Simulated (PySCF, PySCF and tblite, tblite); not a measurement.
# C₇H₃N₃: telling isomers apart by computed NMR, part 4 of 4

PySCF and tblite. Atoms count from 0. The steps go on from the part before.

## (17) Boltzmann average, isomer E: properties at PBE0/pcSseg-1

The job: settings as JSON, then the geometry in Å.

```
{"job": {"study": "conf", "smiles": "C#Cc1cncc(C#N)n1", "search": {"seed": 5441, "n_embed": 60, "ff_keep": 14, "window": 2.5, "nmax": 4, "temps": [250, 298.15, 350], "t_ref": 298.15, "order": 0.0005}, "level": {"nmr": {"xc": "PBE0", "basis": "pcSseg-1"}}, "kind": "conf"}, "charge": 0, "multiplicity": 1}
C     -3.031872     1.550590    -0.236655
C     -1.998199     0.949727    -0.127141
C     -0.796378     0.216142     0.014085
C     -0.804487    -1.086254     0.543105
N      0.307498    -1.781399     0.681073
C      1.441525    -1.214907     0.304985
C      1.456951     0.082422    -0.223567
C      2.686111     0.672403    -0.622904
N      3.703164     1.100076    -0.929115
N      0.340445     0.789453    -0.365939
H     -3.931243     2.082509    -0.335164
H     -1.722390    -1.563840     0.855692
H      2.344489    -1.796436     0.423817
```

Log:

```text
conformer  sym    E(xTB)   E(DFT)   G(298.15 K)  weight  dipole/D
    1     Cs      0.000    0.000    0.000   1.0000    4.247

mean shielding (ppm) by class
class atoms           250 K   298.15 K      350 K
  0 C  0             92.268     92.268     92.268
  1 C  1            102.702    102.702    102.702
  2 C  2             43.246     43.246     43.246
  3 C  3             30.363     30.363     30.363
  4 N  4           -110.979   -110.979   -110.979
  5 C  5             31.881     31.881     31.881
  6 C  6             51.293     51.293     51.293
  7 C  7             66.026     66.026     66.026
  8 N  8            -56.683    -56.683    -56.683
  9 N  9           -120.317   -120.317   -120.317
 10 H  10            28.534     28.534     28.534
 11 H  11            22.636     22.636     22.636
 12 H  12            22.634     22.634     22.634
```

It took 30 s on 1 thread of Arm Neoverse V1, shared host. This counts the runs that the step sums up.

The search (ETKDG, MMFF94s, GFN2-xTB) embedded 60 structures, kept 1 distinct ones after the force field and 1 after xTB; 1 was carried on (window 2.5 kcal/mol at the search's own energies). Energies: PBE0/pcSseg-1 with D3(BJ).

The conformers at 298 K:

| no. | group | mirror pair | ΔE xTB | ΔE DFT | ΔG | weight (%) | μ (D) | A, B, C (GHz) |
| --- | --- | --- | --- | --- | --- | --- | --- | --- |
| 1 | Cs | no | 0.00 | 0.00 | 0.00 | 100.0 | 4.25 | 2.81, 0.97, 0.72 |

Energies in kcal/mol. ΔG holds xTB vibrations and rotation, symmetry numbers and mirror pairs.

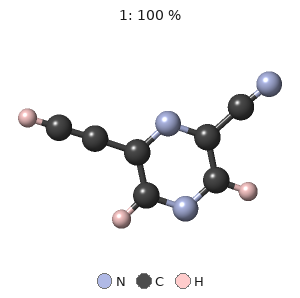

The one conformer.

Shifts against references run at the same level (13C TMS 186.9, 15N NH3 267.7, 1H TMS 31.72 ppm of shielding), by class of atoms, at 298 K:

| atoms | environment | average |
| --- | --- | --- |
| C3 | aromatic CH next to a ring nitrogen | 156.6 |
| C5 | aromatic CH next to a ring nitrogen | 155.0 |
| C2 | substituted aromatic carbon next to a ring nitrogen | 143.7 |
| C6 | substituted aromatic carbon next to a ring nitrogen | 135.6 |
| C7 | nitrile carbon | 120.9 |
| C0 | terminal alkyne carbon | 94.7 |
| C1 | alkyne carbon | 84.2 |
| H12 | hydrogen on an aromatic CH next to a ring nitrogen | 9.08 |
| H11 | hydrogen on an aromatic CH next to a ring nitrogen | 9.08 |
| H10 | hydrogen on a terminal alkyne carbon | 3.18 |
| N9 | pyridine-type ring nitrogen | 388.0 |
| N4 | pyridine-type ring nitrogen | 378.7 |
| N8 | nitrile nitrogen | 324.4 |

## (18) Shieldings, isomer C, conformer 1: HF/pcSseg-1 in benzene

The job: settings as JSON, then the geometry in Å.

```
{"job": {"xc": "HF", "basis": "pcSseg-1", "solvent": "benzene", "kind": "nmr", "pop": false}, "charge": 0, "multiplicity": 1}
C     -2.296770     1.722940    -0.005760
C     -1.288036     1.070895    -0.009880
C     -0.113959     0.291001    -0.014595
C      1.160629     0.838539    -0.115460
C      2.233516    -0.045441    -0.109217
N      2.087402    -1.357063    -0.012387
N      0.912638    -1.882043     0.082569
C     -0.173883    -1.121004     0.085077
C     -1.434796    -1.764515     0.190710
N     -2.468127    -2.250920     0.273177
H     -3.178731     2.291503    -0.001841
H      1.301795     1.905451    -0.195858
H      3.253934     0.301144    -0.184263
```

Log:

```text
final grid: 127552 points
cycle   1  E = -429.7783414135  dE =  3.116e+00  |g| = 7.867e-01  |ddm| = 4.057e+00
cycle   2  E = -429.9038989847  dE = -1.256e-01  |g| = 5.402e-01  |ddm| = 1.119e+00
cycle   3  E = -429.9660481187  dE = -6.215e-02  |g| = 1.437e-01  |ddm| = 6.041e-01
cycle   4  E = -429.9719305010  dE = -5.882e-03  |g| = 4.132e-02  |ddm| = 2.013e-01
cycle   5  E = -429.9724563878  dE = -5.259e-04  |g| = 9.364e-03  |ddm| = 7.872e-02
cycle   6  E = -429.9724940881  dE = -3.770e-05  |g| = 4.073e-03  |ddm| = 2.282e-02
cycle   7  E = -429.9725026967  dE = -8.609e-06  |g| = 1.751e-03  |ddm| = 9.533e-03
cycle   8  E = -429.9725042509  dE = -1.554e-06  |g| = 5.921e-04  |ddm| = 3.430e-03
cycle   9  E = -429.9725046022  dE = -3.512e-07  |g| = 2.791e-04  |ddm| = 1.467e-03
cycle  10  E = -429.9725046968  dE = -9.467e-08  |g| = 1.683e-04  |ddm| = 6.284e-04
cycle  11  E = -429.9725047303  dE = -3.344e-08  |g| = 6.663e-05  |ddm| = 4.770e-04
cycle  12  E = -429.9725047359  dE = -5.590e-09  |g| = 2.036e-05  |ddm| = 1.829e-04
cycle  13  E = -429.9725047364  dE = -5.523e-10  |g| = 9.334e-06  |ddm| = 5.898e-05
converged SCF energy = -429.9725047364

GIAO shielding tensors (ppm)
atom      isotropic    diamagn.    paramagn.     s11        s22        s33       span
  0 C       83.406     262.640    -179.233     29.561     34.722    185.935    156.374
  1 C      124.502     249.538    -125.036     16.791     27.891    328.825    312.034
  2 C       52.817     255.861    -203.044    -73.171     45.502    186.119    259.290
  3 C       54.271     249.037    -194.766    -68.944     46.188    185.569    254.513
  4 C       32.505     248.861    -216.356   -103.872     37.006    164.381    268.254
  5 N     -203.858     318.613    -522.471   -650.844   -228.658    267.928    918.772
  6 N     -229.248     317.595    -546.844   -708.043   -242.214    262.513    970.556
  7 C       42.615     245.919    -203.304   -108.722     82.782    153.784    262.507
  8 C       72.220     260.559    -188.339    -51.362    -39.317    307.338    358.700
  9 N      -57.049     338.664    -395.714   -210.361   -189.091    228.305    438.666
 10 H       27.565      33.337      -5.772     23.293     24.280     35.124     11.831
 11 H       23.829      30.044      -6.215     19.943     22.126     29.417      9.474
 12 H       22.224      27.387      -5.163     19.280     20.124     27.269      7.989
```

It took 22 s on 1 thread of Arm Neoverse V1, shared host.

In short: HOMO -10.41 eV, LUMO 0.91 eV; dipole 7.32 D.

## (19) Averages, isomer C: properties at HF/pcSseg-1 in benzene

The job: settings as JSON, then the geometry in Å.

```
{"job": {"study": "conf", "smiles": "C#Cc1ccnnc1C#N", "search": {"seed": 5441, "n_embed": 60, "ff_keep": 14, "window": 2.5, "nmax": 4, "temps": [250, 298.15, 350], "t_ref": 298.15, "order": 0.0005}, "level": {"nmr": {"xc": "HF", "basis": "pcSseg-1", "solvent": "benzene"}, "change": "HF/pcSseg-1; solvent benzene"}, "kind": "conf"}, "charge": 0, "multiplicity": 1}
C     -2.296770     1.722940    -0.005760
C     -1.288036     1.070895    -0.009880
C     -0.113959     0.291001    -0.014595
C      1.160629     0.838539    -0.115460
C      2.233516    -0.045441    -0.109217
N      2.087402    -1.357063    -0.012387
N      0.912638    -1.882043     0.082569
C     -0.173883    -1.121004     0.085077
C     -1.434796    -1.764515     0.190710
N     -2.468127    -2.250920     0.273177
H     -3.178731     2.291503    -0.001841
H      1.301795     1.905451    -0.195858
H      3.253934     0.301144    -0.184263
```

Log:

```text
conformer  sym    E(xTB)   E(DFT)   G(298.15 K)  weight  dipole/D
    1     Cs      0.000    0.000    0.000   1.0000    7.321

mean shielding (ppm) by class
class atoms           250 K   298.15 K      350 K
  0 C  0             83.406     83.406     83.406
  1 C  1            124.502    124.502    124.502
  2 C  2             52.817     52.817     52.817
  3 C  3             54.271     54.271     54.271
  4 C  4             32.505     32.505     32.505
  5 N  5           -203.858   -203.858   -203.858
  6 N  6           -229.248   -229.248   -229.248
  7 C  7             42.615     42.615     42.615
  8 C  8              72.22      72.22      72.22
  9 N  9            -57.049    -57.049    -57.049
 10 H  10            27.565     27.565     27.565
 11 H  11            23.829     23.829     23.829
 12 H  12            22.224     22.224     22.224
```

Run time: 22 s. Hardware: 1 thread of Arm Neoverse V1, shared host. This counts the runs that the step sums up.

Against the first level, at 298 K (shieldings, ppm; largest changes first):

| atoms | PBE0/pcSseg-1 | HF/pcSseg-1 in benzene | change |
| --- | --- | --- | --- |
| C1 | 105.3 | 124.5 | +19.2 |
| N6 | -214.3 | -229.2 | -15.0 |
| N9 | -65.2 | -57.0 | +8.2 |
| C8 | 66.3 | 72.2 | +6.0 |
| C0 | 80.9 | 83.4 | +2.5 |
| C2 | 54.4 | 52.8 | -1.6 |
| C7 | 41.3 | 42.6 | +1.3 |
| C4 | 33.8 | 32.5 | -1.3 |
| C3 | 55.0 | 54.3 | -0.7 |
| H10 | 27.95 | 27.57 | -0.39 |

Weights: from PBE0/pcSseg-1 energies 1: 100 %; from HF/pcSseg-1 in benzene energies 1: 100 % (with a dispersion term where the level has one and the same thermal terms, so they don't follow from the SCF energies alone). Times: 30 s and 22 s.

## (20) Assigning the signals

The job: settings as JSON, then the geometry in Å.

```
{"job": {"study": "set", "relation": "constitutional isomers", "members": [{"smiles": "[N:1]#[C:2][CH:3]=[C:4]=[CH:5][CH:6]([C:7]#[N:8])[C:9]#[N:10]"}, {"smiles": "[CH:1]#[C:2][c:3]1[cH:4][c:5]([C:6]#[N:7])[cH:8][n:9][n:10]1"}, {"smiles": "[CH:1]#[C:2][c:3]1[cH:4][cH:5][n:6][n:7][c:8]1[C:9]#[N:10]"}, {"smiles": "[CH:1]#[C:2][c:3]1[n:4][cH:5][c:6]([C:7]#[N:8])[cH:9][n:10]1"}, {"smiles": "[CH:1]#[C:2][c:3]1[cH:4][n:5][cH:6][c:7]([C:8]#[N:9])[n:10]1"}], "charge": 0, "search": {"seed": 5441, "n_embed": 60, "ff_keep": 14, "window": 2.5, "nmax": 4, "temps": [250, 298.15, 350], "t_ref": 298.15, "order": 0.0005}, "level": {"nmr": {"xc": "PBE0", "basis": "pcSseg-1"}}, "dp4": {"C": [2.5, 10], "H": [0.2, 10]}, "second_levels": [{"nmr": {"xc": "HF", "basis": "pcSseg-1", "solvent": "benzene"}, "wide": true, "change": "HF/pcSseg-1; solvent benzene"}], "kind": "set"}, "charge": 0, "multiplicity": 1}
N      3.173865     2.249478    -0.988229
C      2.611330     1.254404    -0.921881
C      1.931319     0.019345    -0.839920
C      1.007110    -0.192087     0.055837
C      0.082330    -0.348408     0.947215
C     -1.386437    -0.048779     0.687383
C     -1.592110     0.496860    -0.641689
N     -1.738169     0.915010    -1.692764
C     -2.150210    -1.278217     0.813444
N     -2.721273    -2.260271     0.918552
H      2.230379    -0.740591    -1.550298
H      0.304731    -0.738029     1.931551
H     -1.757254     0.671772     1.431064
```

Log:

```text
isomer  G rel   conformers  SMILES
A    21.613      2   N#CC=C=CC(C#N)C#N
B    23.118      1   C#Cc1cc(C#N)cnn1
C    22.987      1   C#Cc1ccnnc1C#N
D     0.000      1   C#Cc1ncc(C#N)cn1
E     4.285      1   C#Cc1cncc(C#N)n1

signals of isomer C at the second level: probabilities [0.0, 0.0, 1.0, 0.0, 0.0]
```

The 5 candidates (constitutional isomers), with energies and dipoles from their ensembles above, at 298 K; shieldings at PBE0/pcSseg-1:

| isomer | SMILES | conformers | ΔE | ΔG | μ rms (D) |
| --- | --- | --- | --- | --- | --- |
| A | N#CC=C=CC(C#N)C#N | 2 | 25.82 | 21.61 | 3.23 |
| B | C#Cc1cc(C#N)cnn1 | 1 | 24.07 | 23.12 | 2.62 |
| C | C#Cc1ccnnc1C#N | 1 | 23.80 | 22.99 | 6.05 |
| D | C#Cc1ncc(C#N)cn1 | 1 | 0.00 | 0.00 | 2.56 |
| E | C#Cc1cncc(C#N)n1 | 1 | 5.11 | 4.29 | 4.25 |

Energies in kcal/mol.

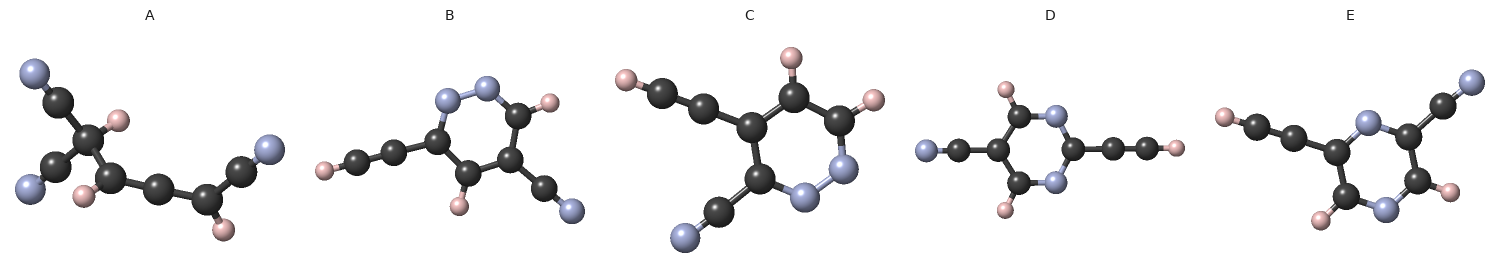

The leading conformer of each candidate.

The signals of isomer C, computed at a second level (HF/pcSseg-1 in benzene), stand in for a spectrum. The test takes 7 C values, 3 H values (hydrogens on carbon alone). Each candidate's shieldings are matched to them as sorted lists by a straight-line fit, or by a shift alone where signals are few or close (slope 1; a small slope inflates the errors), and the errors are weighed by Student-t tails (C: width 2.5 ppm, H: width 0.2 ppm).

| candidate | C slope | C mean error | C largest | H slope | H mean error | H largest | P(C) | P(H) | P(all) |
| --- | --- | --- | --- | --- | --- | --- | --- | --- | --- |
| A | 1.76 | 12.4 | 35.4 | 1.00 | 1.19 | 1.79 | 0.0 | 0.0 | 0.0 |
| B | 0.79 | 9.6 | 16.4 | 1.00 | 0.33 | 0.50 | 0.0 | 5.9 | 0.0 |
| C | 0.78 | 3.3 | 6.2 | 1.00 | 0.22 | 0.33 | 100.0 | 94.1 | 100.0 |
| D | 0.98 | 14.6 | 20.5 | 1.00 | 0.85 | 1.27 | 0.0 | 0.0 | 0.0 |
| E | 0.88 | 6.6 | 19.6 | 1.00 | 0.84 | 1.25 | 0.0 | 0.0 | 0.0 |

Errors in ppm, probabilities in per cent.

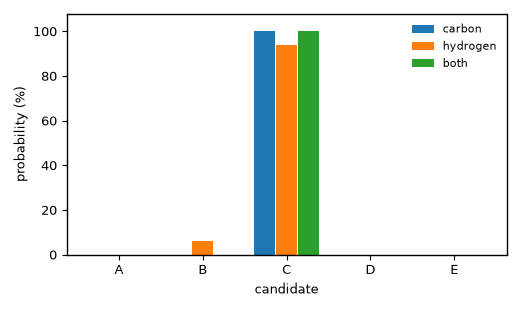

Probabilities for the signals of isomer C.

## (21) What came out

This closing draws on all 4 parts.

| quantity | value |
| --- | --- |
| conformers, isomer A | 2; the first in weight is no. 2 (C1), 52 % at 298 K |
| root-mean-square dipole, isomer A | 3.23 D |
| averaged 13C shifts, isomer A (PBE0/pcSseg-1) | 231.9, 115.6, 114.5, 95.3, 79.7, 22.2 ppm |
| averaged 1H shifts, isomer A (PBE0/pcSseg-1) | 5.95, 5.75, 3.99 ppm |
| conformers, isomer B | 1; the first in weight is no. 1 (Cs), 100 % at 298 K |
| root-mean-square dipole, isomer B | 2.62 D |
| averaged 13C shifts, isomer B (PBE0/pcSseg-1) | 151.9, 151.0, 138.2, 121.2, 115.1, 96.0, 85.2 ppm |
| averaged 1H shifts, isomer B (PBE0/pcSseg-1) | 9.55, 7.75, 3.36 ppm |
| conformers, isomer C | 1; the first in weight is no. 1 (Cs), 100 % at 298 K |
| root-mean-square dipole, isomer C | 6.05 D |
| averaged 13C shifts, isomer C (PBE0/pcSseg-1) | 153.2, 145.6, 132.5, 131.9, 120.7, 106.0, 81.6 ppm |
| averaged 1H shifts, isomer C (PBE0/pcSseg-1) | 9.63, 7.57, 3.76 ppm |
| conformers, isomer D | 1; the first in weight is no. 1 (C2v), 100 % at 298 K |
| root-mean-square dipole, isomer D | 2.56 D |
| averaged 13C shifts, isomer D (PBE0/pcSseg-1) | 167.3, 157.0, 120.8, 112.1, 93.3, 87.1 ppm |
| averaged 1H shifts, isomer D (PBE0/pcSseg-1) | 9.13, 3.18 ppm |
| conformers, isomer E | 1; the first in weight is no. 1 (Cs), 100 % at 298 K |
| root-mean-square dipole, isomer E | 4.25 D |
| averaged 13C shifts, isomer E (PBE0/pcSseg-1) | 156.6, 155.0, 143.7, 135.6, 120.9, 94.7, 84.2 ppm |
| averaged 1H shifts, isomer E (PBE0/pcSseg-1) | 9.08, 9.08, 3.18 ppm |
| lowest in free energy | isomer D |
| signals of C (HF/pcSseg-1 in benzene) | best fit C, 100 % |

**Reading.** At 298 K conformer 2 holds 52 % of the ensemble for isomer A (52 % at 250 K, 53 % at 350 K). Among conformers of isomer A over 5 %, C2 differs by 3.8 ppm, while the average moves by 0.0 ppm from 250 to 350 K. The search found one conformer for isomer B in the window, so the averages are its own values. The search found one conformer for isomer C in the window, so the averages are its own values. The search found one conformer for isomer D in the window, so the averages are its own values. The search found one conformer for isomer E in the window, so the averages are its own values. Between PBE0/pcSseg-1 and HF/pcSseg-1 in benzene, C1 of isomer C changes most, by 19.2 ppm of raw shielding. The test names the right isomer, C, with 100 %. The stand-in spectrum is computed, so it shares geometries and errors with the candidates; a measured one would test harder.
